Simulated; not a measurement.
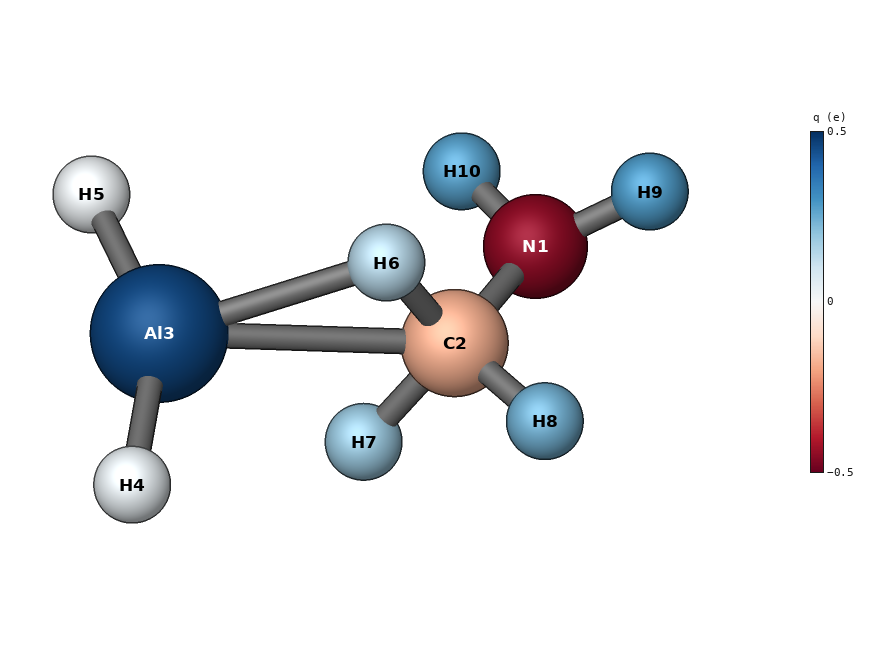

Atoms are coloured by their Mulliken charges. The species has charge +1 and is a spin singlet. Computed geometry: PBE0-D4/def2-TZVP optimisation. No frequency run is at hand to confirm it as a minimum. Properties computed with RKS PBE0-D4/def2-TZVP.

**Which atom carries the highest charge (most positive or least negative)?**

Al3 (0.45 e).

**And the lowest?**

N1 (−0.45 e).

Give the Mulliken charges atom by atom.

```json
{"atom": "N1", "value (e)": "−0.45"}
{"atom": "C2", "value (e)": "−0.18"}
{"atom": "Al3", "value (e)": "0.45"}
{"atom": "H4", "value (e)": "0.03"}
{"atom": "H5", "value (e)": "0.02"}
{"atom": "H6", "value (e)": "0.14"}
{"atom": "H7", "value (e)": "0.18"}
{"atom": "H8", "value (e)": "0.24"}
{"atom": "H9", "value (e)": "0.28"}
{"atom": "H10", "value (e)": "0.27"}
```

Mulliken values depend strongly on the basis set and can even reverse the polarity of a bond.

The PBE0-D4/def2-TZVP run behind this (10 atoms in its input) needed 22 s of wall time on 2 threads of Intel Xeon Platinum 8488C. Command: `dft run in.yaml --threads 2 --pin off --events-out ev --progress --plain --max-ram 4352MiB`. The host was shared with other jobs. The program was a development build.
